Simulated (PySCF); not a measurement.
# C$_{5}$H$_{11}$AsSi: what the fields show

Input

```
{"job": {"kind": "uv", "xc": "CAM-B3LYP", "basis": "def2-SVPD", "nstates": 8, "ntriplets": 3}, "charge": 0, "multiplicity": 1}
C      2.793577     0.258533     1.232030
C      2.386753    -0.102446     0.027366
Si     0.669472    -0.814896    -0.307480
C     -0.398457     0.426865    -1.306271
C     -1.824949     0.298724    -0.786651
C     -1.856624     0.411191     0.733792
As    -0.670456    -0.927418     1.605313
H      3.772859     0.668413     1.428035
H      2.144790     0.153034     2.094141
H      3.062589     0.010441    -0.809809
H      0.829545    -2.052742    -1.101714
H     -0.043464     1.446921    -1.143739
H     -0.369663     0.242670    -2.379165
H     -2.467971     1.066332    -1.230350
H     -2.226953    -0.676303    -1.083482
H     -1.509532     1.406184     1.036888
H     -2.880608     0.307062     1.106071
H     -1.419666    -2.116245     1.053374
```

Launched as:

```sh
OMP_NUM_THREADS=1 python probes_run.py task.json out
```

Geometry: GFN2-xTB.

Theory: CAM-B3LYP/def2-SVPD, SCF density, gas phase (PySCF).

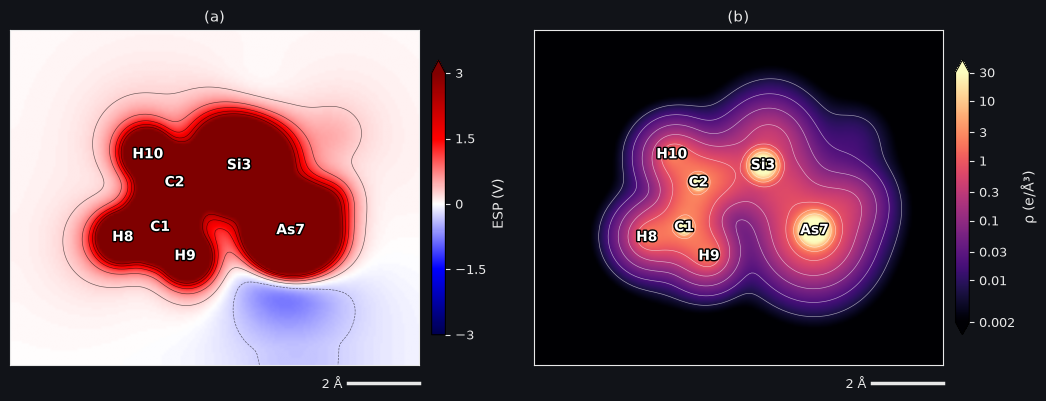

Figure 1. (a) molecular electrostatic potential; (b) electron density on the plane of atoms C2, Si3 and As7.

Q: What does the map show?

A:
- The plane passes through C, Si, As and H nuclei.
- C–C (1.32 Å): ρ is about 2.3 e/Å³ halfway.
- C–Si (1.89 Å): the density is about 0.95 e/Å³ at the midpoint.
- Si–As (2.34 Å): ρ is about 0.68 e/Å³ halfway.
- C–H (1.08 Å): the density is about 2 e/Å³ at the midpoint.
- In this plane, outside the dense part of the molecule, the potential is most negative (−0.8 V) near As7.

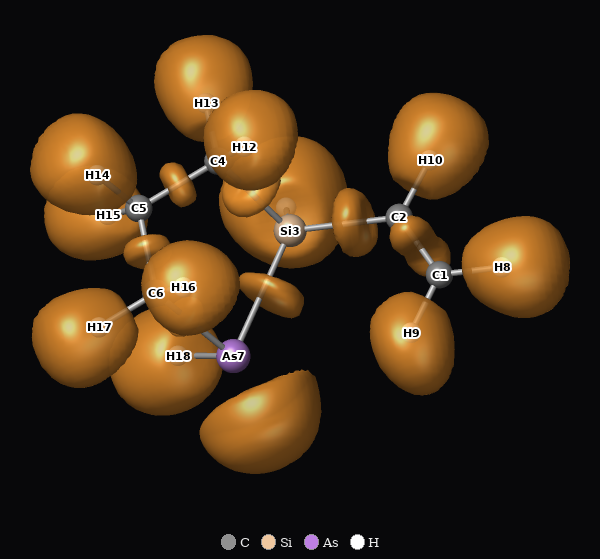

Figure 2. Isosurface of the ELF at 0.85 (orange), seen at a tilt. Only the valence region is drawn (cores and ρ < 0.01 e/Å³ removed).

Q: What do the ELF domains correspond to?

A: The surface consists of one region between bonded As–C atoms (shared pairs), one region between bonded As–Si atoms (shared pairs), three regions between bonded C–C atoms (shared pairs), two regions between bonded C–Si atoms (shared pairs), eleven regions around hydrogen nuclei and one lobe on As, pointing away from the bonds (lone pairs).


C–C (1.32 Å): the ELF peaks at about 0.90 between the atoms (a short, multiple covalent bond). C–Si (1.89 Å): the ELF peaks at about 1 between the atoms, as expected for localised, covalent bonding.

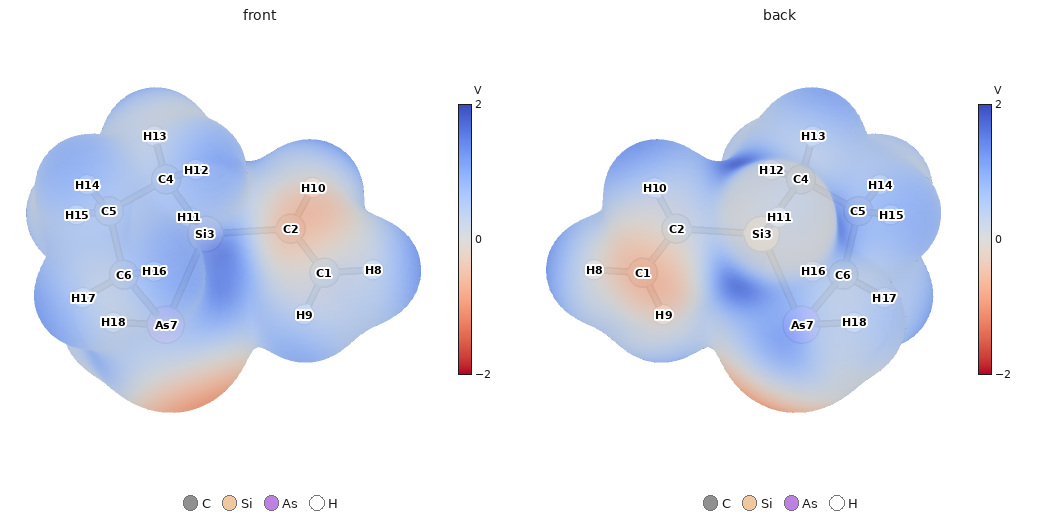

Figure 3. The molecular electrostatic potential painted on the density surface at 0.004 e/bohr³, seen from the front and from behind; the colour scale runs from red (negative) to blue (positive).

Q: Where is the surface potential most negative and most positive?

A: The most negative region (about −0.8 V, or −18 kcal/mol for a unit charge) lies over As7, the most positive (about +1.5 V, or +35 kcal/mol for a unit charge) over Si3.

Q: How polar is the molecule by this calculation?

A: Its dipole moment is 1.21 D.

Timing: the TDDFT CAM-B3LYP/def2-SVPD run behind this (18 atoms in its input) took 2.8 min of wall time on one thread of Arm Neoverse N1, with a peak memory of 1.2 GiB. The host was shared with other jobs, which can slow a run.
